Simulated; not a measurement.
# Be(0001) film, 6 layers, flat: channels in plane against thickness

Wanted: in-plane conductance by layer count, from Be(0001) film, 6 layers, flat.

Main program and level: unnamed code; plane-wave DFT, PBE, PAW files; ballistic transport by layer matching (Landauer), zero bias.

## (1) The structure

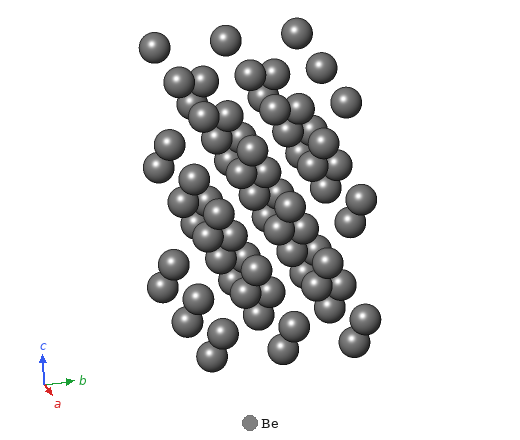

The cell as given, from the side, with the c axis up (beryllium grey). 1×2×2 cells are drawn. Some periodic images of atoms are drawn too.

The cell holds 12 atoms: 12 Be. Cell: a = 19.958 Å, b = 2.287 Å, c = 3.961 Å, α = 90.0°, β = 90.0°, γ = 90.0°. It derives from Be. Vacuum lies along a. The structure's axis is c.

## (2) With 6 layers

Vacuum lies along the first vector, which takes one k-point, and the current runs in the film's plane. One period is a perfect wire, so its channels are the result. Energies from -0.27 to 0.27 eV in steps of 0.036 eV cover the slope of the Fermi function at 300 K, so the program can form a conductance.

The input, input.yaml:

```yaml
crystal:
  lattice:
    - [19.95825, 0.0, 0.0]
    - [0.0, 2.2866, 0.0]
    - [0.0, 0.0, 3.9605073766]
  atoms:
    - { symbol: Be, position: [0.22547067, 0.0, 0.0] }
    - { symbol: Be, position: [0.22547067, 0.5, 0.5] }
    - { symbol: Be, position: [0.3152405647, 0.0, 0.3333333333] }
    - { symbol: Be, position: [0.3152405647, 0.5, 0.8333333333] }
    - { symbol: Be, position: [0.4050104593, 0.0, 0.0] }
    - { symbol: Be, position: [0.4050104593, 0.5, 0.5] }
    - { symbol: Be, position: [0.494780354, 0.0, 0.3333333333] }
    - { symbol: Be, position: [0.494780354, 0.5, 0.8333333333] }
    - { symbol: Be, position: [0.5845502486, 0.0, 0.0] }
    - { symbol: Be, position: [0.5845502486, 0.5, 0.5] }
    - { symbol: Be, position: [0.6743201433, 0.0, 0.3333333333] }
    - { symbol: Be, position: [0.6743201433, 0.5, 0.8333333333] }
kpoints:
  mp_grid: { grid: [1, 18, 11] }
hamiltonian:
  xc: pbe
scf:
  occupations: { method: fermi_dirac, width: 0.1 }
output:
  transmission:
    leads: [[0, 0]]
    kmesh: [1, 54]
    e_range: [-0.27, 0.27]
    de: 0.036
```

Launch:

```bash
> dft run input.yaml --threads 4 --pin off --max-ram 8192MiB --backend cpu --events-out ev --progress --plain --runs-dir out
```

Numbers of over 12 decimals in the logs are rounded to 6 here.

The program printed:

```text
Engine: dft, aarch64-unknown-linux-gnu
Pseudopotentials: kind: paw
Pseudopotential: Be, paw, valence charge 2, recommended cutoff 420 eV (normal), Be.paw
Functional definition: PBE
  parameter kappa = 0.804
  parameter beta = 0.066725
  exchange = pbe_x(kappa = kappa, mu = beta*pi^2/3)
  correlation = pbe_c(beta = beta)
Crystal: 12 atoms, lattice volume = 180.744 Å³
Basis set: ecut = 420 eV, 3565 PW (Γ)
Bands: 24, of which v1, the nominal top of the filled ones, is band 12 counted from 1 (11 counted from 0)
Symmetry: 8 space group operations
Space group: P-3m1 (ITA 164), of the structure as read, at distance tolerance 5.7e-5 Å
k-points: 60 of 198
Non-local potential: Be, projectors of the file, l = 0: 2, l = 1: 2, l = 2: 1
PAW form: soft (Blöchl's): semilocal exchange-correlation on the pseudo side does not see the compensation charge
PAW one-centre angular grid: Be, 110 points (default); XC on 64 Gauss nodes
Initial density: superposition of atomic densities (neutral atoms: chi_scale 0, normalization atom), corrected by the library's trained network
Initial wavefunctions: pseudopotential atomic-orbital guess
Functional: x = pbe(κ = 0.804, μ = 0.219515), c = pbe(β = 0.066725)
SCF iter   1: F=—  HF=-1111.144733 eV  |F-HF|=—  |Δ(HF+E_count)|=         —  Δρ=2.04e-3  dr2=1.89e-2  ethr=1.77e-3  ⟨swp⟩=10.5  Hψ=12645  notcnv=0  defer=112
preconditioner: auto → LDOS  [metal: Δε(μ)=0.025 eV  Ē_g=8.471 eV  σ=0.100 eV  W_gap=0.06  n_scr=26 (ndim 8)  ℏωp=13.5 eV  f_vac=0.344  D(μ)=2.49/eV (n_scr^D=10)  β→1.0]
SCF iter   2: F=—  HF=-1111.145656 eV  |F-HF|=—  |Δ(HF+E_count)|=   9.23e-4  Δρ=9.43e-4  dr2=4.65e-3  ethr=7.88e-5  ⟨swp⟩=2.5  Hψ=2896  notcnv=0  defer=137
SCF iter   3: F=—  HF=-1111.144395 eV  |F-HF|=—  |Δ(HF+E_count)|=   1.26e-3  Δρ=2.83e-4  dr2=4.89e-4  ethr=1.94e-5  ⟨swp⟩=2.0  Hψ=1913  notcnv=0  defer=137
SCF iter   4: F=—  HF=-1111.144290 eV  |F-HF|=—  |Δ(HF+E_count)|=   1.05e-4  Δρ=5.98e-5  dr2=3.19e-5  ethr=2.04e-6  ⟨swp⟩=2.2  Hψ=2034  notcnv=0  defer=137
SCF iter   5: F=—  HF=-1111.144288 eV  |F-HF|=—  |Δ(HF+E_count)|=   1.66e-6  Δρ=1.56e-5  dr2=1.22e-6  ethr=1.33e-7  ⟨swp⟩=1.8  Hψ=1642  notcnv=0  defer=136
SCF iter   6: F=-1111.144289 eV  HF=-1111.144289 eV  |F-HF|=2.93e-9  |Δ(HF+E_count)|=   5.17e-7  Δρ=2.39e-6  dr2=1.83e-8  ethr=4.17e-10  ⟨swp⟩=10.7  Hψ=8201  notcnv=0
SCF 1 converged in 6 iterations: F = -1111.144289 eV  dr2 = 1.83e-8
  greatest PAW one-centre occupation: 0.366 electrons in one spin orbital (limit 2), on the Be atom at site 9 (counted from 0), in its partial waves of l = 0
transmission: 15 of 140 steps passed
transmission: 30 of 140 steps passed
[...]
transmission: 140 of 140 steps passed
SCF converged after 6 iterations
Free energy (F): -1111.144289 eV
Harris-Foulkes:  -1111.144289 eV  (|F-HF|=2.93e-9)
Internal energy: -1111.061889 eV  (E = F + TS)
E sigma→0 (E₀):  -1111.103089 eV
Entropy (-TS):   -0.082400 eV (-6.867 meV/atom)
Fermi energy:    1.570113 eV
--- Per-component energies (eV) ---
  E_band       = -60.708136
  E_kinetic    = 239.138184
  E_local      = -4035.620478  (includes V_loc(G=0)·N_el)
  E_nonlocal   = 53.945761
  E_hartree    = 1970.558748
  E_xc         = -231.827511
  E_vxc        = -242.367242  (∫ρ·V_xc dr)
  E_paw        = -714.587870  (= ΣΔE_a)
  E_vpaw       = -16.919083  (= ΣTr[D̂ρ^β])
  E_aug_tail   = -0.000008  (compensation charges beyond the density's cutoff)
  E_ewald      = 1607.331286
  E_smearing   = -0.082400  (= −TS)
  E_closure    = 0.000000  (closes the sum)
  Σ components = -1111.144289   (vs F -1111.144289, Δ=0.00e0)
--- Band table (eV; the first three rows and the last of 60) ---
  k-point 0: bands = [... 8 lower, -1.1957, -1.1912, -0.7202, -0.3157, -0.3046, 3.9116, 3.9592, 4.5383, ... 8 higher]
  k-point 1: bands = [... 8 lower, -1.1324, -0.9259, -0.6482, -0.0735, -0.0617, 3.9377, 4.0781, 4.5719, ... 8 higher]
  k-point 2: bands = [... 8 lower, -1.2936, -0.9437, -0.4323, 0.0813, 0.7460, 3.9036, 4.5175, 4.6704, ... 8 higher]
  k-point 59: bands = [... 8 lower, -0.2847, -0.2847, -0.2796, -0.2796, 3.8707, 3.8707, 4.0319, 4.0319, ... 8 higher]
--- Transmission ---
  basis      : 393 plane waves across, 5 finite elements along
  points     : 28, standing for a mesh of 1 x 54
  filling    : by the input's occupations and mesh, since the crystals that have channels conduct as metals do. If one of these is a semiconductor, that mesh has misplaced its level
  energies   : 16 from -0.270000 to 0.270000 eV about the Fermi level, 0.036000 eV apart; the leads are filled to 0.000000 eV, and channels, transmission and decay are at 0.018000 eV
  crystal 0  : Be12, at the sites [0, 0], period 3.9605 Å: whole cells are its period
    offset         : up to 0.0000 Å between an atom of the period and one for which it stands
    filled         : 13.4 meV over the level at which it is neutral
    channels       : 2.388889e0 a spin
    conductance    : 4.3128e14 S/m² at 300 K; may be off by some 0.0 % by where its bands' edges are placed, 9.0 % from the k-mesh, 1.6 % from the distance to neutral
    slowest decay  : 0.0357 /Å at (0.0000, 0.3519)
```

Run time: 8.7 min. Hardware: 4 threads of Arm Neoverse V2, shared host; peak memory 1.7 GiB.

In the SCF lines HF is the Harris–Foulkes energy and dr2 the Hartree energy of the density residual, in eV; the loop may stop once dr2 is under the threshold and the program's other checks hold. Hψ counts applications of the Hamiltonian.

Numbers from this step:

| Item | Value |
| --- | --- |
| free energy | -1111.1443 eV |
| energy at zero smearing | -1111.1031 eV |
| Fermi energy | 1.570 eV |
| cell area | 45.64 Å² |
| open channels per spin nearest the Fermi level | 2.574 |
| estimated errors of the lead's conductance | 0, 9, 1.6 % (band edges, k-mesh, distance from neutral) |
| lead conductance per cell | 2.540 G₀ |

Per spin. Table of open channels, zone mean, lead by energy, zero at the Fermi level:

```csv
energy (eV),"open channels, zone mean, lead"
-0.270,3.35
-0.234,3.35
-0.198,3.43
-0.162,3.39
-0.126,3.20
-0.090,2.83
-0.054,2.69
-0.018,2.57
0.018,2.39
0.054,2.46
0.090,2.24
0.126,2.24
0.162,2.13
0.198,2.06
0.234,1.91
0.270,1.69
```

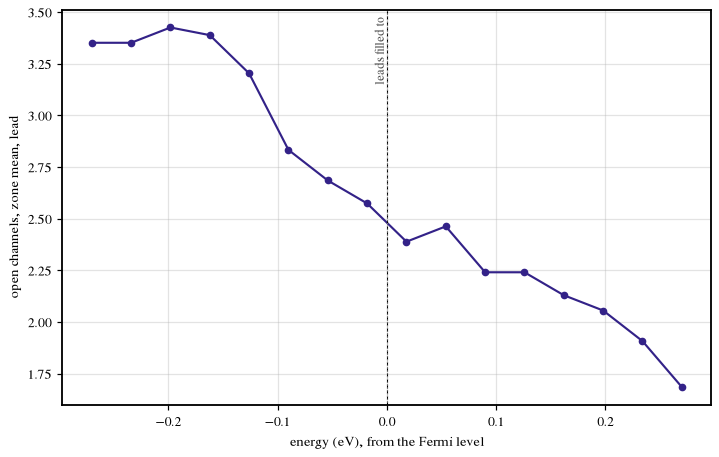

Open channels, zone mean, lead, plotted against energy.

The program's largest error estimate for it is 9 %, from the k-mesh.

## (3) With 7 layers, thickness 12.542 A

The film grows to 7 layers.

System of this step: Be(0001) film, 7 layers, flat. The cell holds 14 atoms: 14 Be. Its edges and angles: a = 21.750 Å, b = 2.287 Å, c = 3.961 Å, α = 90.0°, β = 90.0°, γ = 90.0°. It derives from Be. Vacuum lies along a. The structure's axis is c.

The input, input.yaml:

```yaml
crystal:
  lattice:
    - [21.7499, 0.0, 0.0]
    - [0.0, 2.2866, 0.0]
    - [0.0, 0.0, 3.9605073766]
  atoms:
    - { symbol: Be, position: [0.206897503, 0.0, 0.0] }
    - { symbol: Be, position: [0.206897503, 0.5, 0.5] }
    - { symbol: Be, position: [0.2892725944, 0.0, 0.3333333333] }
    - { symbol: Be, position: [0.2892725944, 0.5, 0.8333333333] }
    - { symbol: Be, position: [0.3716476857, 0.0, 0.0] }
    - { symbol: Be, position: [0.3716476857, 0.5, 0.5] }
    - { symbol: Be, position: [0.4540227771, 0.0, 0.3333333333] }
    - { symbol: Be, position: [0.4540227771, 0.5, 0.8333333333] }
    - { symbol: Be, position: [0.5363978685, 0.0, 0.0] }
    - { symbol: Be, position: [0.5363978685, 0.5, 0.5] }
    - { symbol: Be, position: [0.6187729599, 0.0, 0.3333333333] }
    - { symbol: Be, position: [0.6187729599, 0.5, 0.8333333333] }
    - { symbol: Be, position: [0.7011480513, 0.0, 0.0] }
    - { symbol: Be, position: [0.7011480513, 0.5, 0.5] }
kpoints:
  mp_grid: { grid: [1, 18, 11] }
hamiltonian:
  xc: pbe
scf:
  occupations: { method: fermi_dirac, width: 0.1 }
output:
  transmission:
    leads: [[0, 0]]
    kmesh: [1, 54]
    e_range: [-0.27, 0.27]
    de: 0.036
```

The program printed:

```text
[...]
Crystal: 14 atoms, lattice volume = 196.969 Å³
Basis set: ecut = 420 eV, 3847 PW (Γ)
Bands: 28, of which v1, the nominal top of the filled ones, is band 14 counted from 1 (13 counted from 0)
Symmetry: 8 space group operations
[...]
k-points: 60 of 198 (time reversal used)
[...]
k-point 59: bands = [... 10 lower, 0.2223, 0.2223, 0.2332, 0.2332, 4.2083, 4.2083, 4.3357, 4.3357, ... 10 higher]
--- Transmission ---
  basis      : 427 plane waves across, 5 finite elements along
  points     : 28, standing for a mesh of 1 x 54
[...]
crystal 0  : Be14, at the sites [0, 0], period 3.9605 Å: whole cells are its period
[...]
filled         : 13.8 meV over the level at which it is neutral
    channels       : 2.722222e0 a spin
[...]
[key lines of the parts left out:]
SCF converged after 6 iterations
Free energy (F): -1296.672898 eV
Fermi energy:    2.088051 eV
```

Run time: 9.6 min. Hardware: 4 threads; peak memory 2 GiB.

This step gave:

- free energy: -1296.6729 eV
- energy at zero smearing: -1296.6293 eV
- Fermi energy: 2.088 eV
- cell area: 49.73 Å²
- open channels per spin nearest the Fermi level: 2.981
- estimated errors of the lead's conductance: 0, 10.1, 1.9 % (band edges, k-mesh, distance from neutral)
- lead conductance per cell: 2.856 G₀

Per spin. Open channels, zone mean, lead against energy, zero at the Fermi level:

```csv
energy (eV),"open channels, zone mean, lead"
-0.270,3.46
-0.234,3.46
-0.198,3.54
-0.162,3.46
-0.126,3.39
-0.090,3.24
-0.054,3.02
-0.018,2.98
0.018,2.72
0.054,2.72
0.090,2.61
0.126,2.39
0.162,2.35
0.198,2.31
0.234,2.24
0.270,2.20
```

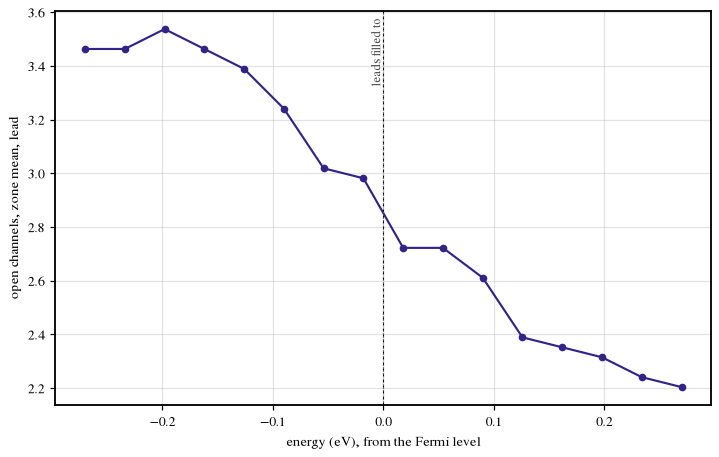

Open channels, zone mean, lead, plotted against energy.

The lead conductance per cell is 2.86 G₀, 12 % over the 2.54 G₀ of the last finished run, no more than the error estimates, leads' steps apart, of 9 and 10 % together.

## (4) With 8 layers, thickness 14.333 A

The film grows to 8 layers.

System of this step: Be(0001) film, 8 layers, flat. The cell holds 16 atoms: 16 Be. Cell: a = 23.542 Å, b = 2.287 Å, c = 3.961 Å, α = 90.0°, β = 90.0°, γ = 90.0°. It derives from Be. Vacuum lies along a. The structure's axis is c.

The input, input.yaml:

```yaml
crystal:
  lattice:
    - [23.54155, 0.0, 0.0]
    - [0.0, 2.2866, 0.0]
    - [0.0, 0.0, 3.9605073766]
  atoms:
    - { symbol: Be, position: [0.1911513898, 0.0, 0.0] }
    - { symbol: Be, position: [0.1911513898, 0.5, 0.5] }
    - { symbol: Be, position: [0.2672572537, 0.0, 0.3333333333] }
    - { symbol: Be, position: [0.2672572537, 0.5, 0.8333333333] }
    - { symbol: Be, position: [0.3433631176, 0.0, 0.0] }
    - { symbol: Be, position: [0.3433631176, 0.5, 0.5] }
    - { symbol: Be, position: [0.4194689814, 0.0, 0.3333333333] }
    - { symbol: Be, position: [0.4194689814, 0.5, 0.8333333333] }
    - { symbol: Be, position: [0.4955748453, 0.0, 0.0] }
    - { symbol: Be, position: [0.4955748453, 0.5, 0.5] }
    - { symbol: Be, position: [0.5716807092, 0.0, 0.3333333333] }
    - { symbol: Be, position: [0.5716807092, 0.5, 0.8333333333] }
    - { symbol: Be, position: [0.6477865731, 0.0, 0.0] }
    - { symbol: Be, position: [0.6477865731, 0.5, 0.5] }
    - { symbol: Be, position: [0.723892437, 0.0, 0.3333333333] }
    - { symbol: Be, position: [0.723892437, 0.5, 0.8333333333] }
kpoints:
  mp_grid: { grid: [1, 18, 11] }
hamiltonian:
  xc: pbe
scf:
  occupations: { method: fermi_dirac, width: 0.1 }
output:
  transmission:
    leads: [[0, 0]]
    kmesh: [1, 54]
    e_range: [-0.27, 0.27]
    de: 0.036
```

The program printed:

```text
[...]
Crystal: 16 atoms, lattice volume = 213.195 Å³
Basis set: ecut = 420 eV, 4181 PW (Γ)
Bands: 32, of which v1, the nominal top of the filled ones, is band 16 counted from 1 (15 counted from 0)
Symmetry: 8 space group operations
[...]
k-points: 60 of 198
[...]
k-point 59: bands = [... 12 lower, 0.6640, 0.6640, 0.6663, 0.6663, 4.5134, 4.5134, 4.5931, 4.5931, ... 12 higher]
--- Transmission ---
  basis      : 461 plane waves across, 5 finite elements along
  points     : 28, standing for a mesh of 1 x 54
[...]
crystal 0  : Be16, at the sites [0, 0], period 3.9605 Å: whole cells are its period
[...]
filled         : 11.3 meV over the level at which it is neutral
    channels       : 3.092593e0 a spin
[...]
[key lines of the parts left out:]
SCF converged after 6 iterations
Free energy (F): -1482.201040 eV
Fermi energy:    2.533982 eV
```

The job ended after 13 min (4 threads; peak memory 2.3 GiB; 51 min of CPU time).

Numbers from this step:

```yaml
free_energy: -1482.2010 eV
energy_at_zero_smearing: -1482.1544 eV
fermi_energy: 2.534 eV
cell_area: 53.83 Å²
open_channels_per_spin_nearest_the_fermi_level: 3.315
estimated_errors_of_the_lead_s_conductance: 0, 9.2, 1.6 % (band edges, k-mesh, distance from neutral)
lead_conductance_per_cell: 3.112 G₀
```

Per spin. The open channels, zone mean, lead by energy, zero at the Fermi level:

```csv
energy (eV),"open channels, zone mean, lead"
-0.270,3.69
-0.234,3.69
-0.198,3.83
-0.162,3.61
-0.126,3.46
-0.090,3.39
-0.054,3.31
-0.018,3.31
0.018,3.09
0.054,2.87
0.090,2.65
0.126,2.54
0.162,2.54
0.198,2.43
0.234,2.39
0.270,2.28
```

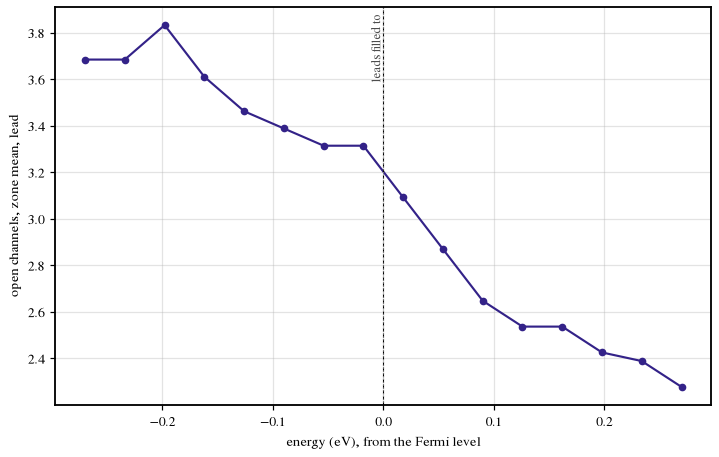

Open channels, zone mean, lead, plotted against energy.

The lead conductance per cell is 3.11 G₀, 9.0 % over the 2.86 G₀ of the last finished run, within the error estimates, leads' steps apart, of 10 and 9.2 %.

(Part 1 of 2 ends here.)

[Logs are printed without paths, hosts, clocks, repeated set-up lines and the standing remarks that a program may print on its own settings, such as how far it seeks lower states.]

[Hosts, paths, dates, database ids (printed as entryN), source tags and the programs' standing remarks are cut or masked in the printed files.]
